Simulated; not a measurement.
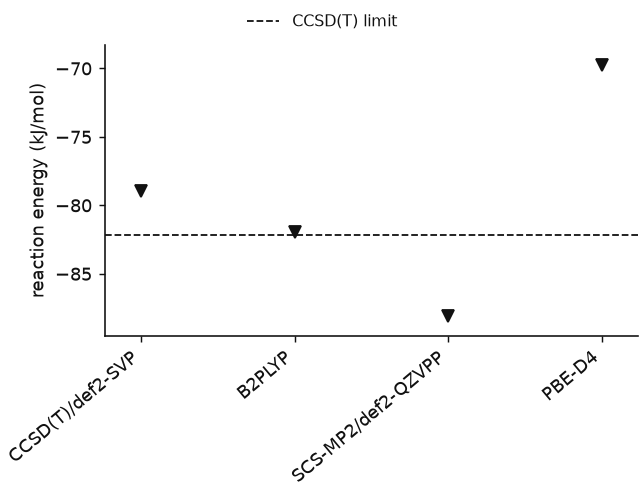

Electronic reaction energy of Si₂H₃OCl₂F (O[SiH2][Si](F)(Cl)Cl) + CH₄S (CS) → CH₆OSSi (CS[SiH2]O) + SiHCl₂F (F[SiH](Cl)Cl) (SMILES in brackets) at several levels (functionals in def2-TZVPP unless a basis is named), isolated molecules at PBE0-D4 triple-zeta geometries, minima by their frequencies, no zero-point or thermal terms. The line is frozen-core CCSD(T) at the basis limit (MP2 extrapolated from triple and quadruple zeta, plus CCSD(T) less MP2 in a smaller set). B2PLYP holds a correlation term that converges slowly with the basis, so part of the distance to the limit is basis error. No dispersion term is added to B2PLYP. The distance of CCSD(T)/def2-SVP and SCS-MP2/def2-QZVPP to the limit includes basis error.

### What range do the values span, the line included?

From −88.1 kJ/mol (SCS-MP2/def2-QZVPP) to −69.7 kJ/mol (PBE-D4).

### What do zero-point energy and temperature add?

Zero-point change 4.6 kJ/mol; at 298.15 K and 1 bar the CCSD(T) limit plus thermal terms gives an enthalpy of reaction of −80.7 and a free energy of −77.4 kJ/mol (harmonic PBE0-D4 modes, ideal gas).

Known limits of this run: one conformer of each flexible molecule.
